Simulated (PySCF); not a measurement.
**C5H10F2Si: excited-state calculation**

The run: excited-state calculation of C5H10F2Si, SMILES F[C@@H]1CCCC[Si@@H]1F. Method and program: TDDFT PBE0/def2-SVPD, vertical, gas phase, core orbitals frozen in the response (PySCF 2.14.0).

The run did not end well. The geometry comes from this level: GFN2-xTB.

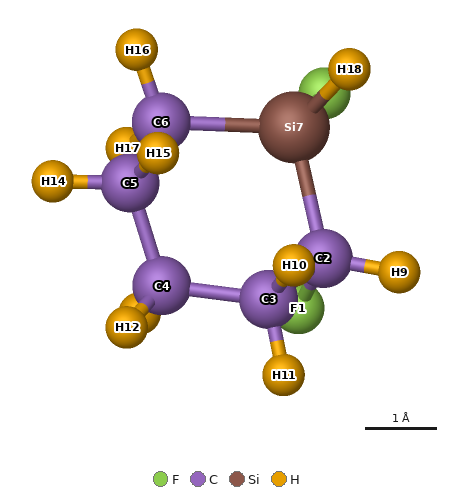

The input geometry (ball-and-stick view, seen at a tilt; atoms are numbered from 1 in the order of the input).

Outcome

| quantity | value |
| --- | --- |
| outcome | not converged |
| total energy | −684.891606 hartree |
| HOMO | −7.91 eV |
| LUMO | 0.23 eV |
| dipole moment | 3.18 D |
| mean polarisability | 80.32 a.u. |
| lowest singlet excitation | 6.77 eV |
| hardware | 1 CPU thread, shared host |
| wall time | 34 s |
| peak memory | 0.98 GiB |

Some settings of this run were drawn to be unusual or wrong. The run did not converge. At least one of its steps failed, so the values that rest on that step are not results. Checks after the run noted: response equations did not converge.

The input
```
{"job": {"kind": "uv", "xc": "PBE0", "basis": "def2-SVPD", "nstates": 1, "ntriplets": 2, "tda": false, "max_iter": 3, "scf": {"max_cycle": 69}}, "charge": 0, "multiplicity": 1}
F     -0.710195     1.216209     1.908310
C     -0.699671     1.370854     0.523605
C     -1.519119     0.242975    -0.096735
C     -0.904562    -1.134228     0.156841
C      0.406897    -1.373995    -0.589012
C      1.557106    -0.517740    -0.050370
Si     1.107182     1.316586    -0.112150
F      2.060640     2.177767     0.862380
H     -1.196116     2.332148     0.345227
H     -1.596299     0.429984    -1.169910
H     -2.526438     0.262866     0.326561
H     -1.626311    -1.895279    -0.148462
H     -0.736737    -1.249768     1.229651
H      0.673200    -2.429886    -0.496272
H      0.261723    -1.163806    -1.651510
H      2.463887    -0.729529    -0.618456
H      1.762371    -0.811925     0.982122
H      1.213681     1.963085    -1.413476
```

The first line tells a small driver script what to run in PySCF; the rest is the geometry in Å.

Launch command:
```bash
OMP_NUM_THREADS=1 python <driver script> task.json out
```

Output
```
final grid: 144896 points
cycle   1  E = -684.8021045214  dE =  7.426e-01  |g| = 6.721e-01  |ddm| = 5.845e+00
cycle   2  E = -684.7144271718  dE =  8.768e-02  |g| = 1.003e+00  |ddm| = 1.816e+00
cycle   3  E = -684.8901016134  dE = -1.757e-01  |g| = 8.317e-02  |ddm| = 9.500e-01
cycle   4  E = -684.8912183790  dE = -1.117e-03  |g| = 3.958e-02  |ddm| = 1.387e-01
cycle   5  E = -684.8915966647  dE = -3.783e-04  |g| = 6.237e-03  |ddm| = 6.011e-02
cycle   6  E = -684.8916056153  dE = -8.951e-06  |g| = 1.345e-03  |ddm| = 1.878e-02
cycle   7  E = -684.8916061081  dE = -4.928e-07  |g| = 2.602e-04  |ddm| = 3.563e-03
cycle   8  E = -684.8916061219  dE = -1.380e-08  |g| = 1.044e-04  |ddm| = 5.744e-04
cycle   9  E = -684.8916061245  dE = -2.595e-09  |g| = 1.763e-05  |ddm| = 1.932e-04
cycle  10  E = -684.8916061246  dE = -5.957e-11  |g| = 7.901e-06  |ddm| = 3.686e-05
converged SCF energy = -684.8916061246

Static polarisability (au): isotropic 80.324, principal 72.104 82.822 86.046

Singlet excitations
state   eV       nm        f      main configurations
  1   6.7679    183.2   0.00117   H->L 0.94

Triplet excitations (Tamm-Dancoff, eV): 6.3625 7.0100
```

Hardware: one thread of Arm Neoverse V2. The machine was shared with other jobs.
